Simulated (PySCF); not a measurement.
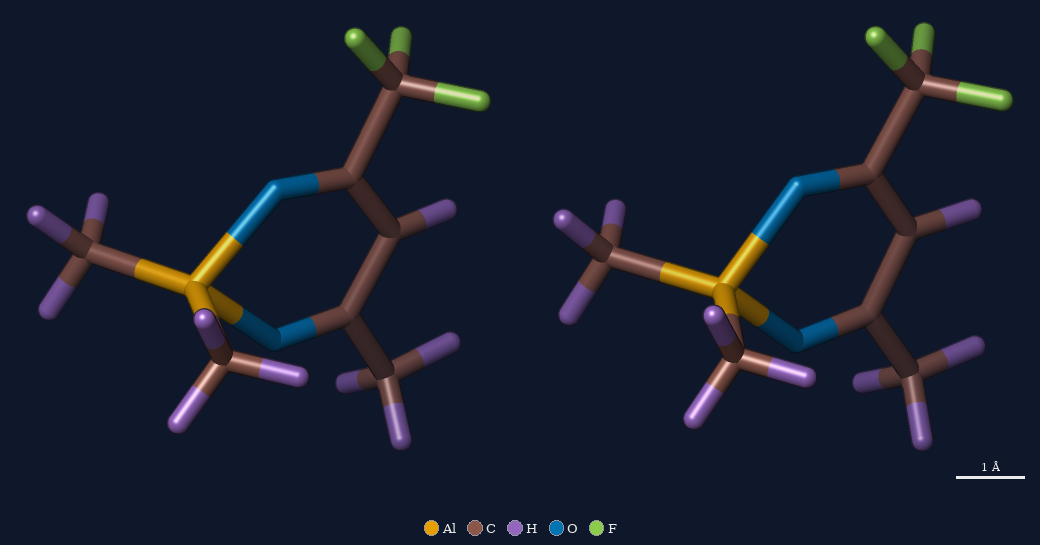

Two geometries of C7H10AlF3O2, drawn at one scale. One is the start of a relaxation, the other its converged end. Style: stick. Shown at a tilt.

These are results of PBE0-D3(BJ)/def2-SVP geometry optimisation, gas phase (PySCF 2.14.0, density-fitted response routines), not measurements. 

> Which one is relaxed?

The right one is the relaxed one. The start comes from GFN2-xTB. Its atoms were then displaced at random by about 0.03 Å. An H atom moves most after the best rigid fit: 0.22 Å. By element the largest moves are H 0.22 Å, Al 0.16 Å, C 0.14 Å, O 0.10 Å, F 0.07 Å. Some distances before and after: C–H 1.013 → 1.089 Å, Al–O 1.939 → 1.875 Å, C–H 1.166 → 1.103 Å, C–H 1.044 → 1.101 Å. Among the angles between lasting bonds that change: C–Al–C 138.7° → 124.4°, C–Al–O 101.8° → 109.6°, C–C–C 114.3° → 121.4°. The energy falls by 19.0 kcal/mol in 9 geometry steps. Cost: 3.2 min on 2 threads of Intel(R) Xeon(R) Platinum 8488C, on a shared host.
